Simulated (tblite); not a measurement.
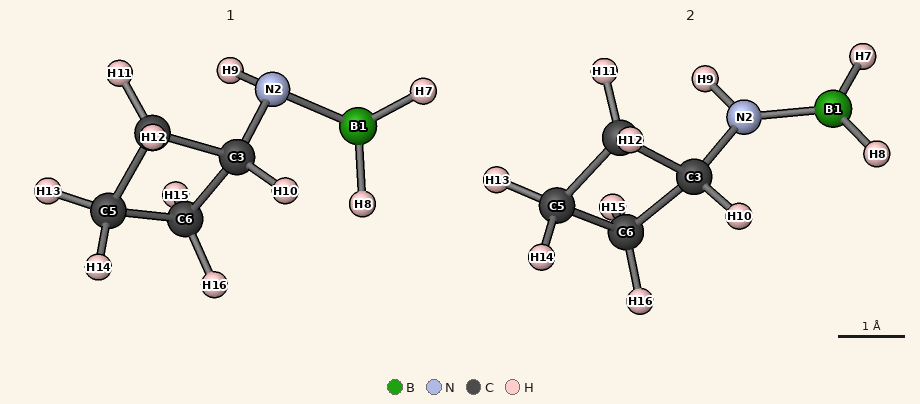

Two geometries of C4H10BN, drawn at one scale. One is the start of a relaxation, the other its converged end. A ball-and-stick model, seen at a tilt.

These are results of tblite, GFN2-xTB geometry optimisation, gas phase, not measurements. 

Which of the two is the end point?

Answer. Structure 2 is the relaxed one. The largest move after the best rigid fit is that of an H atom, 1.57 Å. Largest moves by element: H 1.57 Å, B 0.53 Å, N 0.49 Å, C 0.37 Å. Some distances before and after: B–N 1.558 → 1.378 Å, C–C 1.508 → 1.536 Å, C–C 1.519 → 1.546 Å, H–N 1.036 → 1.011 Å. Among the angles between lasting bonds that change: B–N–C 106.8° → 128.1°, B–N–H 110.2° → 120.4°, N–C–C 107.0° → 116.5°. After 80 geometry steps the energy has fallen by 201.9 kJ/mol.

Run time: the GFN2-xTB geometry optimisation behind this (16 atoms in its input) took 0.63 s on one thread of Arm Neoverse N1, with a peak memory of 0.18 GiB. The host was shared with other jobs.
